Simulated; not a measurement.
# A thicker film of BaF2 (111) from two thinner ones

In a field along its normal an insulating film takes a dipole p. Written as a length, p/(ε₀AE), it should grow by 1 − 1/ε for each ångström added.

Set-up. Plane waves with PAW datasets (the program's set soft_2), PBE; fluorite films relaxed at a bulk in-plane lattice constant near the measured one, then held in weak fields of both signs with a dipole correction (A is the cell's area, E the outer field).

```tsv
run	distance between the outer atoms (Å)	p/(ε₀AE) (Å)
2 units	5.259	4.237
3 units	8.897	6.312
5 units	16.158	?
```

Q: Estimate the withheld value from the rows shown.

Two rows fix a line: slope = (6.312 − 4.237) / (8.897 − 5.259) = 0.5704, intercept 1.2372. That slope means ε = 1/(1 − 0.5704) = 2.33. At 16.158 it gives 0.5704 × 16.158 + 1.2372 = 10.454 Å, beyond the rows fitted. Rounding of the rows alone allows about ±0.004 Å there; two rows can't show whether the line holds.

The run itself gives 10.475 Å: a miss of +0.021 Å, or 0.2 % of the value. The length is met to within 1 %, though ε is more sensitive than the length: the two thickest films give ε = 2.34.

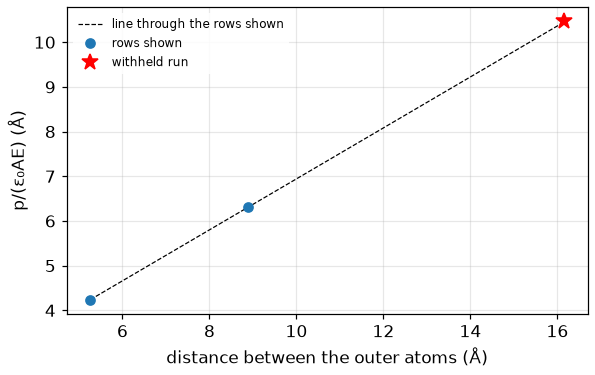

The fit and the withheld run.

**Limits.** This is the electronic response alone. A unit is one step of the cut along the normal (a plane, a pair of planes or a cell), and the layers relax along it, away from their bulk spacing where the functional's lattice constant differs from the one held.

Measured cost of this study's runs, whether or not they are used above (BaF2), all on 4 threads of Arm Neoverse V1, shared host:

| run | level | atoms | k-mesh | cutoff | runs | wall time |
| --- | --- | --- | --- | --- | --- | --- |
| relaxation of atoms | PBE | 6 | 6×6×1 | 420 eV | 3 | 9.6 to 15 s each |
| SCF | PBE | 6 | 6×6×1 | 420 eV | 2 | 4.1 to 4.6 s each |
| relaxation of atoms | PBE | 9 | 6×6×1 | 420 eV | 3 | 16 to 31 s each |
| SCF | PBE | 9 | 6×6×1 | 420 eV | 2 | 6.8 to 6.9 s each |
| relaxation of atoms and DOS | PBE | 15 | 6×6×1 | 420 eV | 1 | 74 s |
| SCF | PBE | 15 | 6×6×1 | 420 eV | 2 | 16 s each |
| relaxation of atoms | PBE | 15 | 6×6×1 | 420 eV | 2 | 45 to 46 s each |
| SCF and bands | PBE | 3 | 8×8×8 | 420 eV | 1 | 1.3 s |
| align-bands (post-processing) | PBE | 15 | – | – | 2 | 0.07 to 0.08 s each |
| SCF | HSE06 | 3 | 6×6×6 | 420 eV | 1 | 11 s |

[Logs are printed without paths, hosts, clocks, repeated set-up lines and the standing remarks that a program may print on its own settings, such as how far it seeks lower states.]
